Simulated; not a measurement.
Single-point calculation of SnH₂

The run: single-point calculation of SnH₂. Method and program: PBE0/def2-TZVPP, RKS, dispersion D4, core potentials def2-TZVPP.

The geometry was optimised with B3LYP/def2-SVP.

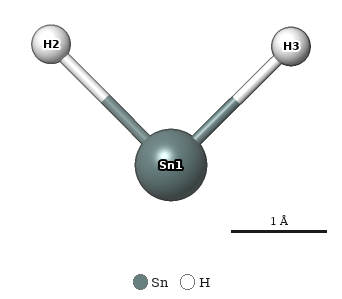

The structure (ball-and-stick view, seen on its broad side; atoms are numbered from 1 in the order of the input). Sticks mark near contacts.

Results in brief

```json
{"quantity": "outcome", "value": "converged"}
{"quantity": "total energy", "value": "−215.459102 hartree"}
{"quantity": "SCF energy", "value": "−215.458239 hartree"}
{"quantity": "dispersion energy", "value": "−0.000862 hartree"}
{"quantity": "basis functions", "value": "78"}
{"quantity": "SCF solution under orbital rotations", "value": "stable"}
{"quantity": "hardware", "value": "1 thread of Intel Xeon @ 2.50GHz (Skylake/Cascade Lake), 32 GiB of memory available, shared host"}
{"quantity": "wall time", "value": "0.84 s"}
{"quantity": "peak memory", "value": "0.12 GiB"}
```

Input file
```yaml
basis:
  gaussian: {orbitals: def2-TZVPP}
crystal:
  periodic: [false, false, false]
  atoms:
    - symbol: Sn
      position_ang: [-0.139698, -0.336653, -0.550352]
    - symbol: H
      position_ang: [1.221022, -0.859068, 0.491040]
    - symbol: H
      position_ang: [0.526777, 1.325321, -0.601588]
hamiltonian: {xc: {name: PBE0}, dispersion: d4}
```

Command:
```bash
dft run in.yaml --threads 1 --pin off --max-ram 3480MiB --events-out events.jsonl --progress --plain --runs-dir runs
```

Output
```
Functional definition: PBE0
  name "PBE0"
  parameter a = 0.25
  parameter kappa = 0.804
  parameter beta = 0.06672455060314922
  exchange = (1 - a)*pbe_x(kappa = kappa, mu = beta*pi^2/3) + a*exact_x
  correlation = pbe_c(beta = beta)
579 factors; their error is unknown
mean field evaluation 1: about -5862.2984 eV, gradient 1.2e1 eV
mean field evaluation 2: about -5862.5626 eV, gradient 9.4e0 eV
mean field evaluation 4: about -5862.8371 eV, gradient 2.2e-1 eV
mean field evaluation 8: about -5862.9173 eV, gradient 1.5e-2 eV
mean field -5862.91734182 eV, -215.4582382837 hartree, gradient 1.1e-5 eV, S^2 0.000000; 0 other end points of the search recorded, 0 dependent functions left out
reference -5862.91737087 eV, -215.4582393515 hartree; 12, 12 occupied and 66, 66 virtual orbitals, 579 factors
Total energy: -5862.94083318 eV, -215.4591015752 hartree
```
